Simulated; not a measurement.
# Relaxation around Se on the N site in BN

Se on the N site in BN, a crystal with space group F4̄3m: neutral, in a supercell of 128 atoms whose total spin moment was set to 1 μB. The atoms were relaxed with r²SCAN.

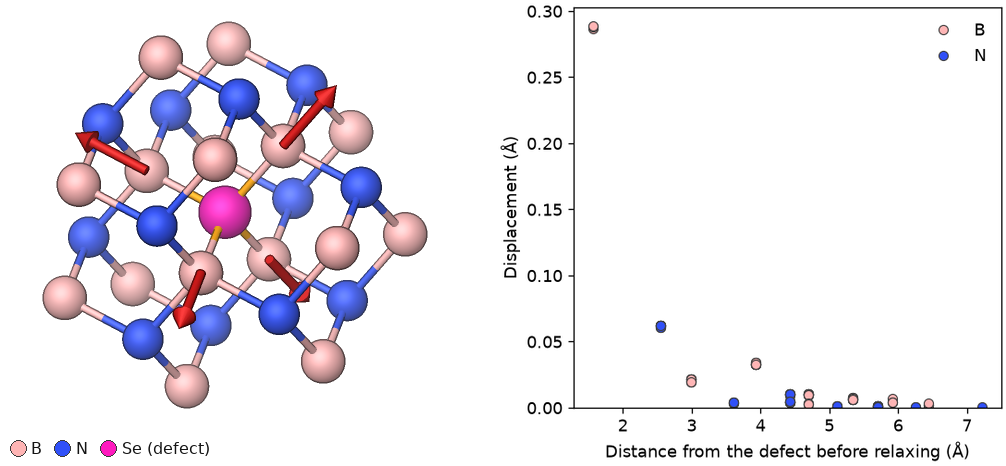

Left: the surroundings of the defect before relaxing, with arrows 5 times as long as the displacements. Right: how far each other atom moves.

The nearest neighbours of the Se atom are four B. Their distance from it grows from 1.56 to 1.85 Å on average. The largest displacement of another atom is 0.29 Å; beyond 5.1 Å, half the shortest distance between a defect and its periodic image, no atom moves by more than 0.01 Å.

Run time: 9.9 min on 4 threads of Arm Neoverse V1, shared host (relaxation of atoms, r2SCAN, spin-polarised, B64SeN63, 128 atoms, k-mesh 1×1×1, cutoff 500 eV).
